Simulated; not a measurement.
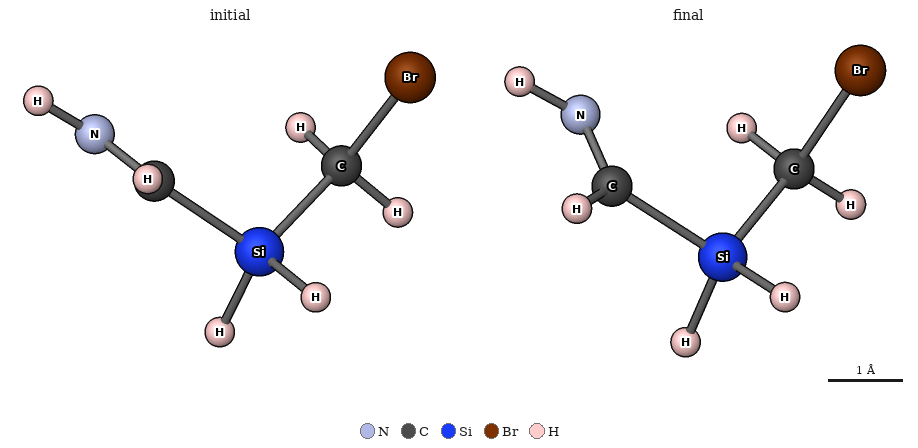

The structure of C2H6BrNSi (coarse preliminary run) before (left) and after (right) a relaxation, at one scale.

Style: ball-and-stick. Shown from a free direction.

The start comes from a force field.

Computed with an electronic-structure code, RKS PBE-D4/def2-SVP. (force threshold 0.03 eV/Å; at most 200 steps)

Q: Describe what moved and what it gained.

A: The atom that moves furthest after the best rigid fit is an H atom (0.59 Å). By element the largest moves are H 0.59 Å, N 0.45 Å, Si 0.16 Å, Br 0.16 Å, C 0.11 Å. Among the contacts that change: Br–C 1.891 → 1.966 Å, H–Si 1.460 → 1.510 Å, C–N 1.244 → 1.285 Å, C–Si 1.859 → 1.894 Å. Bond angles that change, for instance: Si–C–H 106.8° → 114.2°, C–Si–H 114.8° → 109.7°, Br–C–H 111.5° → 106.4°. Among other motions, groups turn about C–Si by about 30°. After 15 accepted moves (16 points after the start) the energy has fallen by 0.272 eV. The largest force component goes from 2.8 to 0.018 eV/Å. The line search rejected the trial step at point 11 of the run, counted from 0.

The run behind this (11 atoms in its input) took 28 s of wall time on 4 threads of Arm Neoverse V1. The command was `dft run in.yaml --threads 4 --pin off --events-out ev --progress --plain --max-ram 10444MiB`. The host was shared, so the time is rough. The program was a development build.
